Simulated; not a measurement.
Input of the run:

```
crystal:
  lattice:
    - [0.0, 3.5604219113, 3.5604219113]
    - [3.5604219113, 0.0, 3.5604219113]
    - [3.5604219113, 3.5604219113, 0.0]
  atoms:
    - { symbol: Tl, position: [0.0, 0.0, 0.0] }
    - { symbol: Tl, position: [0.25, 0.25, 0.25] }
kpoints:
  mp_grid: { grid: [9, 9, 9] }
  band_path:
    path:
      - [0.0, 0.0, 0.0]
      - [0.5, 0.0, 0.5]
      - [0.625, 0.25, 0.625]
      - [0.375, 0.375, 0.75]
      - [0.0, 0.0, 0.0]
      - [0.5, 0.5, 0.5]
      - [0.5, 0.25, 0.75]
      - [0.5, 0.0, 0.5]
    npoints: 14
scf:
  occupations: { method: fermi_dirac, width: 0.05 }
hamiltonian:
  xc: pbe
  pseudopotentials: { kind: all_electron, lapw: { basis_error: 0.0005 } }
output:
  forces: true
  stress: true
  eigenvalues: true
  fatbands: true
  populations: true
  dos: { projected: true, de: 0.2, e_range: [-14, 8] }
```

Command:
```bash
dft run input.yaml --threads 1 --pin off --max-ram 2048MiB --backend cpu --events-out ev --progress --plain --runs-dir out
```

What will the band structure and density of states look like? The path is Γ–X–U–K–Γ–L–W–X.

A metal: 2 bands cross the Fermi level along this path. At Γ the nearest levels lie 1.49 eV below and 2.15 eV above the Fermi level. The density of states at the Fermi level is about 1.9 per eV and cell (mean within 0.25 eV), or 0.95 per atom. By projected weight, the states within 0.3 eV of the Fermi level are Tl 6p almost alone.

Spin-orbit coupling is left out, which matters for Tl.

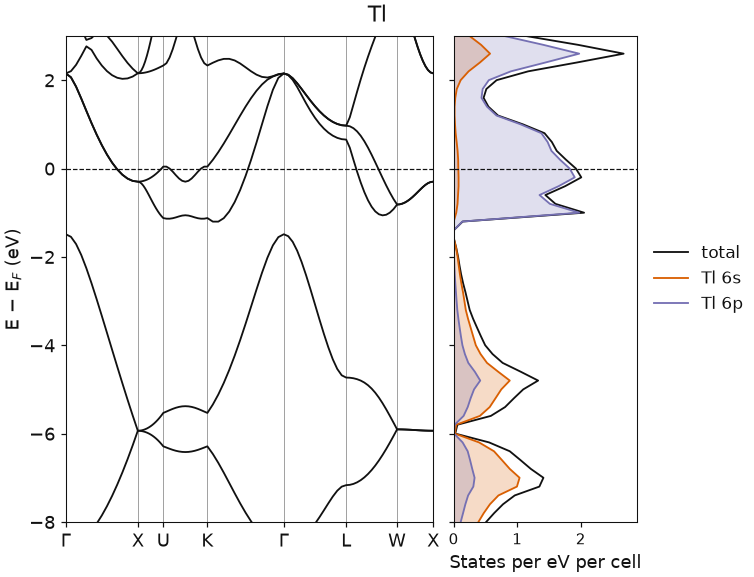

Band structure and density of states. Energies are counted from the Fermi level. The path runs straight from each named point to the next. The partial curves are projected on atomic shells.

Run time: the calculation behind this (2 atoms in its input) took 63 s (wall time) on one thread of Arm Neoverse V2, with a peak memory of 0.38 GiB. The host was shared with other jobs. The program was a development build.
